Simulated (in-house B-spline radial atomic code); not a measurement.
The calculation used an in-house B-spline radial code at this level: scalar-relativistic (spin-free one-electron X2C) BLYP, spin-polarised, spherical fractional occupations, Fermi nucleus, basis-set limit. The occupation of the 6s shell is varied from Au ([Xe] 4f14 5d10 6s1 (high spin)) to Au with charge -0.8 ([Xe] 4f14 5d10 6s1.8 (6s: 1 up, 0.8 down)), with spherical fractional occupations. Wanted, and plotted below: the total energy less the straight line between the end points.

The curve is convex (below the straight line), with the largest deviation among the points computed, −0.50 eV, at 0.4. Convexity is the delocalisation error: fractional charges are too low in energy. One end point is itself fractional, so the deviation from the line between whole numbers would be larger.

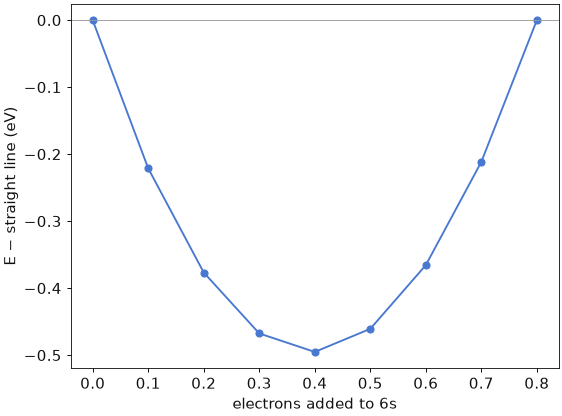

Run times: 9 timed runs behind this took 0.27 to 0.41 s of wall time each (median 0.27 s), on one thread (processor not recorded).
